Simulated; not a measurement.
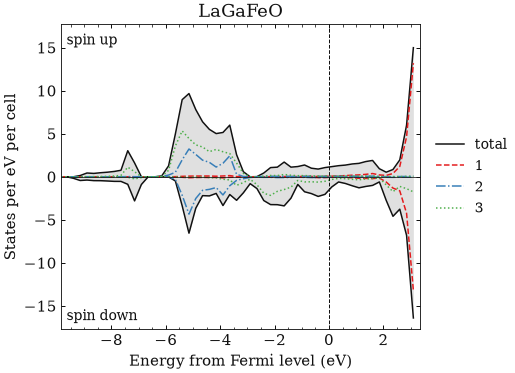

Density of states. Energies are counted from the Fermi level. The partial curves are projected on Löwdin-orthogonalised atomic shells. Spin-down states are drawn negative.

The material is LaGaFeO, space group P4/nmm, 8 atoms in the cell, a structure borrowed from another compound, cell charge −1 e; a = 3.99 Å, b = 3.99 Å, c = 8.65 Å, α = 90.00°, β = 90.00°, γ = 90.00°.

DFT with r2SCAN, PAW plane waves, Ueff = 4.28 eV on Fe d, spin-polarised, 6×6×3 k mesh, 500 eV cutoff.

Question: The numbered curves are projections. Which is which? The candidates: Fe 3d, La 4f, O 2p.

Answer: 1 is La 4f; 2 is O 2p; 3 is Fe 3d.

Question: What is the density of states at the Fermi level?

Answer: It is a metal. The density of states at the Fermi level is about 2.7 per eV and cell (mean within 0.25 eV), or 0.34 per atom.

The structure was built from a prototype or by substitution, so it need not be a known phase. The cell carries a charge of -1 e on a uniform background.

Cost: the run behind this (8 atoms in its input) took 5.6 min of wall time on one thread (processor not recorded). The program was a development build.
